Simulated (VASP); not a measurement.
# GaN: excitons from the Bethe-Salpeter equation

Wanted: the lowest vertical excitons of GaN and its absorption. The cell is of the wurtzite type, one of the forms listed for this formula. The start is a cell from a database of measured crystal structures.

Method: LDA; plane waves and PAW (Ga_d, N), in the first sound run; inputs show where later runs differ, in VASP 6.6.1.

The database entry behind the starting cell differs from later determinations by our own check (about 0.3 % short, ideal inner coordinate), so it need not match the best structure at ambient conditions.

**1. Set-up**

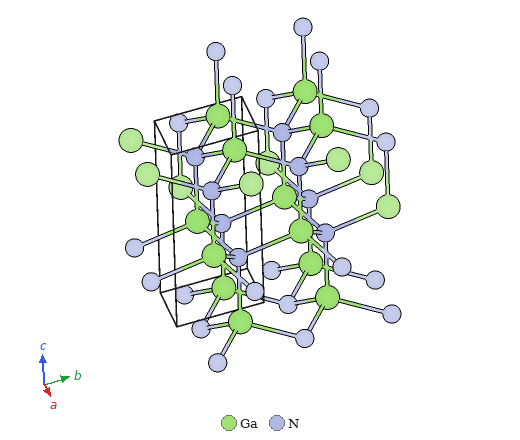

Start, viewed slightly off an axis; gallium green, nitrogen light blue. 2×2×1 cells are drawn. Some periodic images of atoms are drawn too.

Coordinates:

```cif
data_structure
_symmetry_space_group_name_H-M 'P 1'
_symmetry_Int_Tables_number 1
_cell_length_a 3.1800
_cell_length_b 3.1800
_cell_length_c 5.1660
_cell_angle_alpha 90.000
_cell_angle_beta 90.000
_cell_angle_gamma 120.000
_cell_volume 45.24
loop_
_atom_site_label
_atom_site_type_symbol
_atom_site_fract_x
_atom_site_fract_y
_atom_site_fract_z
_atom_site_occupancy
Ga1 Ga 0.66667 0.33333 0.50000 1
Ga2 Ga 0.33333 0.66667 0.00000 1
N3 N 0.66667 0.33333 0.87500 1
N4 N 0.33333 0.66667 0.37500 1
```

**2. Relaxation**

The atoms are relaxed first inside the given cell, which is kept (ISIF = 2), since band edges depend on the positions.

The input, INCAR:

```
SYSTEM = GaN
PREC = Accurate
ENCUT = 520
EDIFF = 1E-06
NELM = 100
ISMEAR = 0
SIGMA = 0.05
LREAL = .FALSE.
ALGO = Normal
GGA = CA
NBANDS = 24
LWAVE = .FALSE.
LCHARG = .FALSE.
KPAR = 8
IBRION = 2
NSW = 60
ISIF = 2
EDIFFG = -0.01
```

The input, POSCAR:

```
GaN
1.0
    3.1800000000      0.0000000000      0.0000000000
   -1.5900000000      2.7539607840      0.0000000000
    0.0000000000      0.0000000000      5.1660000000
Ga N
2 2
Direct
    0.6666666667      0.3333333333      0.5000000000
    0.3333333333      0.6666666667      0.0000000000
    0.6666666667      0.3333333333      0.8750000000
    0.3333333333      0.6666666667      0.3750000000
```

The input, KPOINTS:

```
Automatic mesh
0
Gamma
7 7 4
0 0 0
```

The projector-augmented-wave data sets are Ga_d and N (PBE family, release 64).

Run with:

```console
$ mpirun -np 8 vasp_std
```

What it wrote:

```text
[banner, memory and clock lines left out]
running    8 mpi-ranks, on    1 nodes
 distrk:  each k-point on    1 cores,    8 groups
 distr:  one band on    1 cores,    1 groups

 POSCAR found type information on POSCAR GaN
 POSCAR found :  2 types and       4 ions
|                                                                             |
|           W    W    AA    RRRRR   N    N  II  N    N   GGGG   !!!           |
|           W    W   A  A   R    R  NN   N  II  NN   N  G    G  !!!           |
|           W    W  A    A  R    R  N N  N  II  N N  N  G       !!!           |
|           W WW W  AAAAAA  RRRRR   N  N N  II  N  N N  G  GGG   !            |
|           WW  WW  A    A  R   R   N   NN  II  N   NN  G    G                |
|           W    W  A    A  R    R  N    N  II  N    N   GGGG   !!!           |
|                                                                             |
|     For optimal performance we recommend to set                             |
|       NCORE = 2 up to number-of-cores-per-socket                            |
|     NCORE specifies how many cores store one orbital (NPAR=cpu/NCORE).      |
|     This setting can greatly improve the performance of VASP for DFT.       |
|     The default, NCORE=1 might be grossly inefficient on modern             |
|     multi-core architectures or massively parallel machines. Do your        |
|     Unfortunately you need to use the default for GW and RPA                |
|     calculations (for HF NCORE is supported but not extensively tested      |
|     yet).                                                                   |
|                                                                             |

|                                                                             |
|               ----> ADVICE to this user running VASP <----                  |
|                                                                             |
|     You enforced a specific xc type in the INCAR file but a different       |
|     [... a line on the potential file left out ...]
|     I HOPE YOU KNOW WHAT YOU ARE DOING!                                     |
|                                                                             |

 LDA part: xc-table for (Slater(with rela. corr.)+CA(PZ))
 , standard interpolation
 POSCAR, INCAR and KPOINTS ok, starting setup
 FFT: planning ... GRIDC
 FFT: planning ... GRID_SOFT
 FFT: planning ... GRID
 WAVECAR not read
 entering main loop
       N       E                     dE             d eps       ncg     rms          rms(c)
DAV:   1     0.263940396871E+03    0.26394E+03   -0.18351E+04  1280   0.282E+03
DAV:   2    -0.547363945852E+00   -0.26449E+03   -0.25276E+03  1304   0.510E+02
DAV:   3    -0.309068410553E+02   -0.30359E+02   -0.30137E+02  1352   0.142E+02
DAV:   4    -0.318021178464E+02   -0.89528E+00   -0.89413E+00  1560   0.272E+01
DAV:   5    -0.318175515578E+02   -0.15434E-01   -0.15432E-01  1344   0.317E+00    0.104E+01
DAV:   6    -0.280098366551E+02    0.38077E+01   -0.11584E+01  2024   0.555E+01    0.306E+00
DAV:   7    -0.280654352543E+02   -0.55599E-01   -0.14721E+00  1184   0.925E+00    0.264E+00
DAV:   8    -0.280300359250E+02    0.35399E-01   -0.29345E-01  1976   0.632E+00    0.106E+00
DAV:   9    -0.280053231524E+02    0.24713E-01   -0.93876E-02  1888   0.488E+00    0.331E-01
DAV:  10    -0.280061226382E+02   -0.79949E-03   -0.60260E-03  1408   0.709E-01    0.855E-02
DAV:  11    -0.280059155538E+02    0.20708E-03   -0.12481E-03  1816   0.633E-01    0.370E-02
DAV:  12    -0.280059266531E+02   -0.11099E-04   -0.13532E-04  1264   0.848E-02    0.403E-02
DAV:  13    -0.280059248443E+02    0.18088E-05   -0.54670E-05  1792   0.656E-02    0.194E-02
DAV:  14    -0.280059241624E+02    0.68180E-06   -0.65956E-06  1232   0.199E-02
   1 F= -.28005924E+02 E0= -.28005924E+02  d E =-.280059E+02
 curvature:   0.00 expect dE= 0.000E+00 dE for cont linesearch  0.000E+00
 trial: gam= 0.00000 g(F)=  0.310E-02 g(S)=  0.000E+00 ort = 0.000E+00 (trialstep = 0.100E+01)
 search vector abs. value=  0.310E-02
 bond charge predicted
       N       E                     dE             d eps       ncg     rms          rms(c)
DAV:   1    -0.280056878513E+02    0.23699E-03   -0.59158E-01  1152   0.546E+00    0.885E-02
DAV:   2    -0.280072286956E+02   -0.15408E-02   -0.16468E-02  1384   0.114E+00    0.432E-02
DAV:   3    -0.280072211073E+02    0.75883E-05   -0.43344E-04  1488   0.194E-01    0.247E-02
DAV:   4    -0.280072035161E+02    0.17591E-04   -0.57815E-05  1544   0.879E-02    0.505E-03
DAV:   5    -0.280072051427E+02   -0.16266E-05   -0.17545E-05  1256   0.317E-02    0.456E-03
DAV:   6    -0.280072050374E+02    0.10532E-06   -0.22468E-07   760   0.826E-03
   2 F= -.28007205E+02 E0= -.28007205E+02  d E =-.128087E-02
 trial-energy change:   -0.001281  1 .order   -0.001301   -0.003101    0.000500
 step:   0.8571(harm=  0.8612)  dis= 0.00524  next Energy=   -28.007241 (dE=-0.132E-02)
 bond charge predicted
       N       E                     dE             d eps       ncg     rms          rms(c)
DAV:   1    -0.280072080506E+02   -0.29079E-05   -0.12022E-02  1152   0.778E-01    0.126E-02
DAV:   2    -0.280072406183E+02   -0.32568E-04   -0.34696E-04  1456   0.165E-01    0.606E-03
DAV:   3    -0.280072405927E+02    0.25589E-07   -0.99296E-06  1432   0.281E-02
   3 F= -.28007241E+02 E0= -.28007241E+02  d E =-.131643E-02
 curvature:  -0.43 expect dE=-0.271E-07 dE for cont linesearch -0.271E-07
 trial: gam=-0.00449 g(F)=  0.630E-07 g(S)=  0.000E+00 ort = 0.140E-04 (trialstep = 0.971E+00)
 search vector abs. value=  0.101E-09
 reached required accuracy - stopping structural energy minimisation
```

Elapsed: 5.8 s, on 8 MPI ranks of AMD EPYC 7R43, shared host; peak memory 1.1 GiB; 42 s of CPU time.

The logs omit lines about the potential files and the build; timing stands in the text.

Parts of OUTCAR (step 2):

```text
ion  position               nearest neighbor table
   1  0.667  0.333  0.500-   3 1.94   4 1.95   4 1.95   4 1.95
   2  0.333  0.667  0.000-   4 1.94   3 1.95   3 1.95   3 1.95
   3  0.667  0.333  0.875-   1 1.94   2 1.95   2 1.95   2 1.95
   4  0.333  0.667  0.375-   2 1.94   1 1.95   1 1.95   1 1.95

  LATTYP: Found a hexagonal cell.
 ALAT       =     3.1800000000
 C/A-ratio  =     1.6245283019

 Subroutine GETGRP returns: Found 12 space group operations
 (whereof  6 operations were pure point group operations)

The static configuration has the point symmetry C_3v.
 The point group associated with its full space group is C_6v.

 Found     24 irreducible k-points:

   k-points           NKPTS =     24   k-points in BZ     NKDIM =     24   number of bands    NBANDS=     24

   dimension x,y,z NGX =    24 NGY =   24 NGZ =   40
   dimension x,y,z NGXF=    48 NGYF=   48 NGZF=   80

   ENCUT  =  520.0 eV  38.22 Ry    6.18 a.u.   5.91  5.91  9.61*2*pi/ulx,y,z

   NELECT =      36.0000    total number of electrons

 k-points in reciprocal lattice and weights: Automatic mesh
   0.00000000  0.00000000  0.00000000       0.005
   0.14285714  0.00000000  0.00000000       0.031
   0.28571429 -0.00000000  0.00000000       0.031
   0.42857143  0.00000000  0.00000000       0.031
   0.14285714  0.14285714  0.00000000       0.031
   0.28571429  0.14285714  0.00000000       0.061
   0.42857143  0.14285714  0.00000000       0.031
   0.28571429  0.28571429  0.00000000       0.031
   0.00000000  0.00000000  0.25000000       0.010
[...]
0.42857143  0.14285714  0.50000000       0.031
   0.28571429  0.28571429  0.50000000       0.031

 average (electrostatic) potential at core
       1 -63.0837       2 -63.0837       3 -62.0024       4 -62.0024

 E-fermi :   5.3728

 k-point     1 :       0.0000    0.0000    0.0000
  band No.  band energies     occupation
    ...
     14       4.0151      2.00000
     15       4.0151      2.00000
     16       5.0527      2.00000
     17       5.0823      2.00000
     18       5.0823      2.00000
     19       7.0756      0.00000
     20       9.2778      0.00000
     21      14.1884      0.00000
     22      14.8344      0.00000
     23      14.8344      0.00000
    ...

 k-point     2 :       0.1429    0.0000    0.0000
  band No.  band energies     occupation
    ...
     14       2.6750      2.00000
     15       3.6130      2.00000
     16       3.6992      2.00000
     17       4.8389      2.00000
     18       4.8974      2.00000
     19       8.2910      0.00000
     20      10.3204      0.00000
     21      13.3877      0.00000
     22      14.0149      0.00000
     23      15.3129      0.00000
    ...

 k-point     3 :       0.2857   -0.0000    0.0000
  band No.  band energies     occupation
    ...
     14       0.5229      2.00000
     15       1.7324      2.00000
     16       2.8565      2.00000
     17       4.1327      2.00000
     18       4.4575      2.00000
     19       9.6552      0.00000
     20      10.8604      0.00000
     21      12.0760      0.00000
     22      13.4310      0.00000
     23      15.2018      0.00000
    ...

  Total       -1.1743588     -1.1743588     -0.8936033      0.0000000      0.0000000     -0.0000000
  in kB      -41.5883907    -41.5883907    -31.6457986      0.0000000      0.0000000     -0.0000000
  external PRESSURE =     -38.2741934 kB  Pullay stress =       0.0000000 kB

  energy-cutoff  :      520.00
  volume of cell :       45.24
      direct lattice vectors                 reciprocal lattice vectors
     3.180000000  0.000000000  0.000000000     0.314465409  0.181556688  0.000000000
    -1.590000000  2.753960784  0.000000000     0.000000000  0.363113377  0.000000000
     0.000000000  0.000000000  5.166000000     0.000000000  0.000000000  0.193573364

 POSITION                                       TOTAL-FORCE (eV/Angst)
 -----------------------------------------------------------------------------------
      1.59000      0.91799      2.57776        -0.000000     -0.000000     -0.000571
     -0.00000      1.83597      5.16076         0.000000     -0.000000     -0.000571
      1.59000      0.91799      4.52549         0.000000      0.000000      0.000571
     -0.00000      1.83597      1.94249        -0.000000     -0.000000      0.000571
 -----------------------------------------------------------------------------------
    total drift:                               -0.000001     -0.000001     -0.002832

  FREE ENERGIE OF THE ION-ELECTRON SYSTEM (eV)
  ---------------------------------------------------
  free  energy   TOTEN  =       -28.0072405927 eV

  energy  without entropy=      -28.0072405927  energy(sigma->0) =      -28.00724059

 reached required accuracy - stopping structural energy minimisation

[... 3 further parts left out ...]
```

CONTCAR:

```
GaN
   1.00000000000000
     3.1800000000000002    0.0000000000000000    0.0000000000000000
    -1.5900000000000001    2.7539607840000002    0.0000000000000000
     0.0000000000000000    0.0000000000000000    5.1660000000000004
  Ga              N
     2     2
Direct
     0.6666666667000030    0.3333333332999970    0.4989852931762767
     0.3333333332999970    0.6666666667000030    0.9989852931762767
     0.6666666667000030    0.3333333332999970    0.8760147068237233
     0.3333333332999970    0.6666666667000030    0.3760147068237233
```

The PAW data sets were made with PBE, though LDA sets exist; this is a small mismatch. The run keeps the 12 symmetry operations of its start, so it cannot find a distortion of lower symmetry.

The steps of the relaxation:

| step | energy less that of the first step (eV) | largest force (eV/Å) |
| --- | --- | --- |
| 1 | 0.0000 | 0.1268 |
| 2 | -0.0013 | 0.0204 |
| 3 | -0.0013 | 0.0006 |

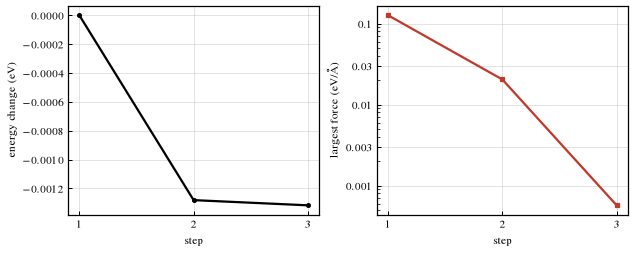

Energy and largest force along the relaxation.

The relaxed structure:

```cif
data_structure
_symmetry_space_group_name_H-M 'P 1'
_symmetry_Int_Tables_number 1
_cell_length_a 3.1800
_cell_length_b 3.1800
_cell_length_c 5.1660
_cell_angle_alpha 90.000
_cell_angle_beta 90.000
_cell_angle_gamma 120.000
_cell_volume 45.24
loop_
_atom_site_label
_atom_site_type_symbol
_atom_site_fract_x
_atom_site_fract_y
_atom_site_fract_z
_atom_site_occupancy
Ga1 Ga 0.66667 0.33333 0.49899 1
Ga2 Ga 0.33333 0.66667 0.99899 1
N3 N 0.66667 0.33333 0.87601 1
N4 N 0.33333 0.66667 0.37601 1
```

Numbers from this step:

- free energy (TOTEN): -28.01 eV
- Fermi energy: 5.373 eV
- pressure: -3.827 GPa

At LDA, with these data sets, the largest force is down to 5.7e-4 eV/Å.

(Continued in part 2 of 4.)

[Lines on the potential files, build, host, timing and source positions are cut from VASP's logs without a mark.]

[Logs are printed without paths, hosts, clocks, repeated set-up lines and the standing remarks that a program may print on its own settings, such as how far it seeks lower states.]

[Hosts, paths, dates, database ids (printed as entryN), source tags and the programs' standing remarks are cut or masked in the printed files.]

[Pressures printed for these runs are not shown converged in the cutoff: they can be off by several GPa and have the wrong sign.]

[In band tables of VASP the shares of atoms and orbitals are scaled to a sum of 1 inside the atoms' spheres.]
